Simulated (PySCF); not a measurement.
**Geometry relaxation, with input and output: CH6BN**

CH6BN, computed with RKS PBE0-D4/def2-TZVP, density fitting (PySCF 2.14.0).

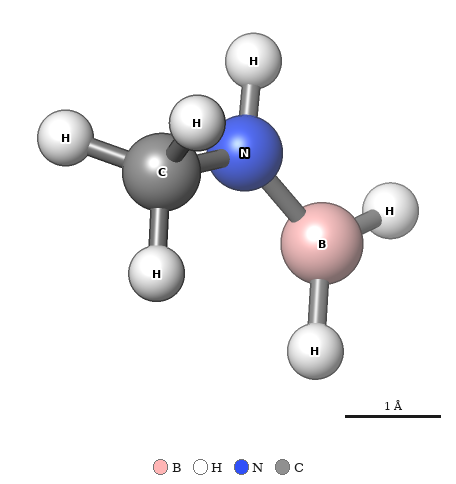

Fig. 1: The input geometry (ball-and-stick view, seen at a tilt). Bond lengths as drawn: B–H 1.20 Å, B–N 1.39 Å, C–H 1.09 Å, C–N 1.45 Å and H–N 1.01 Å.

## Input file
```python
import json, numpy as np
from pyscf import gto, scf, dft, mp, cc
EV, BOHR = 27.211386245988, 0.529177210903
mol = gto.M(atom="""
B -1.476217 -0.235632 0.013409
H -1.677401 -0.588180 -1.111949
H -2.242418 -0.450539 0.905441
N -0.289225 0.427910 0.303559
C 0.721954 0.850690 -0.645261
H -0.138497 0.775361 1.239883
H 0.745285 1.939883 -0.738667
H 1.716386 0.509916 -0.344252
H 0.490631 0.424524 -1.620802
""", basis="def2-tzvp", charge=0, spin=0, max_memory=8670, verbose=0)
def mean_field(mol, dm=None):
    mf = dft.RKS(mol, xc="pbe0").density_fit()
    mf.conv_tol = 1e-9; mf.grids.level = 4
    mf.kernel(dm0=dm)
    if not mf.converged: mf = mf.newton().run(mf.mo_coeff, mf.mo_occ)
    assert mf.converged
    return mf
def d4(mol):
    from pyscf.dispersion.dftd4 import DFTD4Dispersion
    real = gto.M(atom=[(mol.atom_pure_symbol(i), mol.atom_coord(i)) for i in range(9)], unit='B', charge=mol.charge, spin=None, basis='def2-svp', verbose=0)
    r = DFTD4Dispersion(real, xc="pbe0", atm=True).get_dispersion(grad=True); return r["energy"], r["gradient"]
def energy_and_gradient(mol, dm=None):
    mf = mean_field(mol, dm); e, g = d4(mol)
    return mf, (mf.e_tot + e) * EV, (mf.nuc_grad_method().kernel()[:9] + g) * EV / BOHR
out = {}
# rational-function steps on a BFGS-updated Hessian; the first Hessian (eV/A^2) comes from GFN2-xTB
H = np.load("h0.npy"); x = mol.atom_coords(unit="A").ravel(); dm = old = None; trust = 0.2; steps = []
for it in range(90):
    mol.set_geom_(x.reshape(-1, 3), unit="A"); mf, e, g = energy_and_gradient(mol, dm); g = g.ravel(); dm = mf.make_rdm1()
    print(f"relax step {it + 1}: E = {e:.6f} eV, largest force component {abs(g).max():.4f} eV/A", flush=True); steps.append([e, x.reshape(-1, 3).tolist(), (-g).reshape(-1, 3).tolist()])
    if abs(g).max() < 0.008: out['converged'] = True; break
    if old is not None:
        s, z = x - old[0], g - old[1]
        if s @ z > 1e-8: H = H + np.outer(z, z) / (s @ z) - np.outer(H @ s, H @ s) / (s @ H @ s)
        trust = max(0.03, trust / 2) if e > old[2] + 1e-4 else min(0.35, trust * 1.3)
    w, V = np.linalg.eigh(H); w = np.maximum(abs(w), 0.08); f = V.T @ g; M = np.diag(np.append(w, 0.0)); M[-1, :-1] = M[:-1, -1] = f
    dx = V @ (-f / (w - np.linalg.eigvalsh(M)[0])); big = np.linalg.norm(dx.reshape(-1, 3), axis=1).max(); dx *= min(1, trust / big)
    old = (x, g, e); x = x + dx
out.update(energy=e, forces=steps[-1][2], positions=steps[-1][1], steps=steps)
out['s2'] = mf.spin_square()[0]; out['nelec'] = mol.nelec
print(f"Total energy {out['energy']:.6f} eV, <S^2> {out['s2']:.4f}")
json.dump(out, open("out.json", "w"), default=float)
```

Run on 4 threads of Intel Xeon @ 2.50GHz, 180 GiB of memory available, shared host.

Launched with:
```bash
OMP_NUM_THREADS=4 python run.py
```

## The program's output
```
relax step 1: E = -3298.945215 eV, largest force component 0.3787 eV/A
relax step 2: E = -3298.954331 eV, largest force component 0.0603 eV/A
relax step 3: E = -3298.954762 eV, largest force component 0.0247 eV/A
relax step 4: E = -3298.954803 eV, largest force component 0.0058 eV/A
```

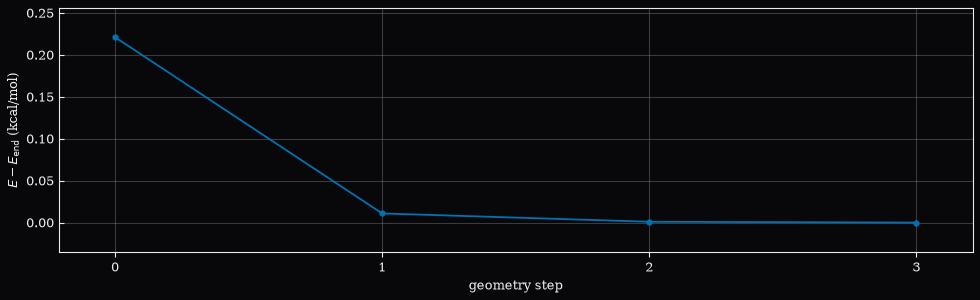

Fig. 2: Progress of the relaxation, step by step (the first geometry is step 0 here and step 1 in the log).

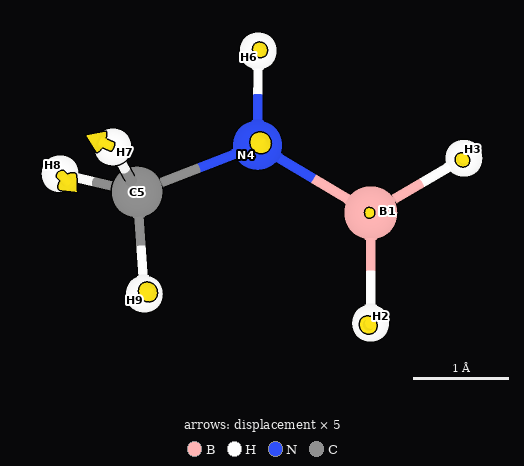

Fig. 3: The starting structure with the displacements as yellow arrows, magnified 5 times (ball-and-stick view, seen at an oblique angle). The two geometries are laid on each other by the best rigid fit. After 3 geometry steps the energy has fallen by 0.22 kcal/mol. Largest force component: 0.38 eV/Å at the start, 0.0058 eV/Å at the end. The atom that moves furthest after the best rigid fit is H7 (0.070 Å). By element the largest moves are H 0.070 Å, N 0.064 Å, B 0.017 Å, C 0.011 Å. Among the contacts that change: B1–N4 1.390 → 1.383 Å, N4–C5 1.450 → 1.444 Å. (Atoms are counted from 1 in the order of the input.)

```
Total energy -3298.954803 eV, <S^2> 0.0000
```

## Trajectory as extended XYZ (Å, eV, eV/Å), 4 frames, from step=1 to step=4
```
9
Properties=species:S:1:pos:R:3:forces:R:3 step=1 energy=-3298.94522
B    -1.4762   -0.2356    0.0134    0.3787   0.0665   0.1111
H    -1.6774   -0.5882   -1.1119   -0.0287  -0.0073  -0.0412
H    -2.2424   -0.4505    0.9054   -0.0444  -0.0011   0.0122
N    -0.2892    0.4279    0.3036   -0.2678   0.1302  -0.1385
C     0.7220    0.8507   -0.6453   -0.1158  -0.1153   0.1479
H    -0.1385    0.7754    1.2399    0.0277  -0.1022  -0.0486
H     0.7453    1.9399   -0.7387    0.0325   0.0245  -0.0231
H     1.7164    0.5099   -0.3443    0.0155  -0.0018  -0.0106
H     0.4906    0.4245   -1.6208    0.0024   0.0064  -0.0090
9
Properties=species:S:1:pos:R:3:forces:R:3 step=2 energy=-3298.95433
B    -1.4638   -0.2470    0.0177   -0.0255   0.0369  -0.0136
H    -1.6621   -0.6159   -1.1062    0.0142  -0.0059   0.0204
H    -2.2338   -0.4693    0.9079    0.0229  -0.0164  -0.0045
N    -0.3155    0.4731    0.2934    0.0144   0.0047   0.0197
C     0.7153    0.8567   -0.6434    0.0312   0.0263  -0.0159
H    -0.1481    0.7902    1.2365   -0.0100  -0.0078  -0.0238
H     0.7967    1.9466   -0.7283   -0.0033  -0.0603   0.0060
H     1.6955    0.4659   -0.3485   -0.0501   0.0098  -0.0055
H     0.4677    0.4542   -1.6260    0.0065   0.0129   0.0174
9
Properties=species:S:1:pos:R:3:forces:R:3 step=3 energy=-3298.95476
B    -1.4609   -0.2503    0.0182    0.0101   0.0034   0.0018
H    -1.6510   -0.6320   -1.1023    0.0041   0.0030   0.0058
H    -2.2257   -0.4815    0.9099    0.0019   0.0016  -0.0006
N    -0.3195    0.4816    0.2918   -0.0157  -0.0130  -0.0247
C     0.7134    0.8607   -0.6441    0.0067   0.0024   0.0020
H    -0.1570    0.8047    1.2327    0.0022   0.0060   0.0149
H     0.8013    1.9487   -0.7272    0.0010  -0.0102   0.0020
H     1.6894    0.4631   -0.3481   -0.0112   0.0038  -0.0038
H     0.4645    0.4612   -1.6270    0.0011   0.0031   0.0025
9
Properties=species:S:1:pos:R:3:forces:R:3 step=4 energy=-3298.95480
B    -1.4598   -0.2514    0.0186    0.0032  -0.0019   0.0008
H    -1.6482   -0.6349   -1.1011   -0.0006  -0.0004  -0.0015
H    -2.2237   -0.4833    0.9107   -0.0016   0.0014   0.0005
N    -0.3205    0.4834    0.2911   -0.0007   0.0014   0.0017
C     0.7131    0.8618   -0.6443    0.0036  -0.0016  -0.0026
H    -0.1584    0.8078    1.2319   -0.0003   0.0001   0.0000
H     0.8065    1.9496   -0.7219   -0.0002  -0.0057   0.0003
H     1.6872    0.4577   -0.3514   -0.0058   0.0031  -0.0035
H     0.4608    0.4683   -1.6289    0.0026   0.0037   0.0044
```

## Results in brief

| quantity | value |
| --- | --- |
| outcome | converged |
| total energy | −3298.9548 eV |
| largest force (length of the vector) at the end | 0.007 eV/Å |
| wall time | 48 s (CPU time 2.7 min) |
| peak memory | 1.2 GiB |
